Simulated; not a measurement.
```
Hf Nb O
1.0
    -6.79470    0.00000   -0.01395
     0.00000    6.78651    0.00000
     3.36251    0.00000   -4.49981
Hf Nb O
2 6 6
Cartesian
  -2.7379 0.0000 -4.3441
  0.6595 3.3933 -4.3371
  -3.2899 0.0000 -0.5089
  0.1075 3.3933 -0.5019
  -4.8556 1.4363 -2.4110
  -1.4583 4.8296 -2.4040
  -4.8556 5.3502 -2.4110
  -1.4583 1.9570 -2.4040
  -3.2254 4.7919 -1.2850
  0.1719 1.3986 -1.2781
  -3.2254 1.9946 -1.2850
  0.1719 5.3879 -1.2781
  -1.4456 3.3933 -3.9020
  1.9518 0.0000 -3.8950
```

Space group Cm; a cell that goes back to a database of computed crystals (as listed there, or changed since), not necessarily the ambient phase; a generated structure, not necessarily the stable one; computed without spin polarisation.

Method: DFT PBE, scalar-relativistic, plane waves, PAW.

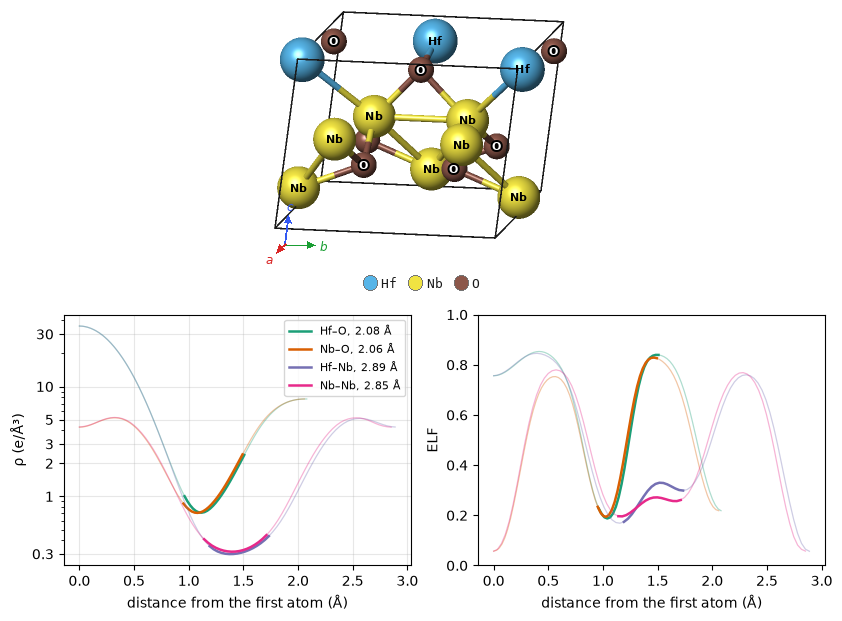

HfNb3O3. Valence charge density (pseudo) and electron localisation function along straight lines between neighbouring atoms. Thin, pale parts lie inside the atomic spheres. The structure is drawn too.

In a PAW calculation such maps are meaningful between the atoms, not at the nuclei.

Q: Compare the contacts.

A: Hf–O (2.08 Å): ρ at the midpoint is about 0.77 e/Å³; the ELF peaks at about 0.85 in the valence shell of O, 0.6 Å from its nucleus, and drops to about 0.20 between the two atoms: no localised pair shows between them.
Nb–O (2.06 Å): the density is about 0.73 e/Å³ at the midpoint; the ELF peaks at about 0.85 in the valence shell of O, 0.6 Å from its nucleus, and drops to about 0.20 between the two atoms (no localised pair shows between them).
Hf–Nb (2.89 Å): ρ is about 0.3 e/Å³ halfway; the ELF is about 0.30 at the midpoint.
Nb–Nb (2.85 Å): the density is about 0.31 e/Å³ at the midpoint; the ELF is about 0.25 at the midpoint (no localised pair shows between them).

Cost: the PBE single point behind this (7 atoms in its input) took 5.7 min of wall time on one thread of Intel Xeon at 2.7 GHz, with a peak memory of 1.3 GiB. Launch command: `dft run input.yaml --threads 1 --pin off --max-ram 2560MiB --backend cpu --events-out ev --progress --plain --runs-dir out`. The host was shared, so the time is rough. The program was a development build.
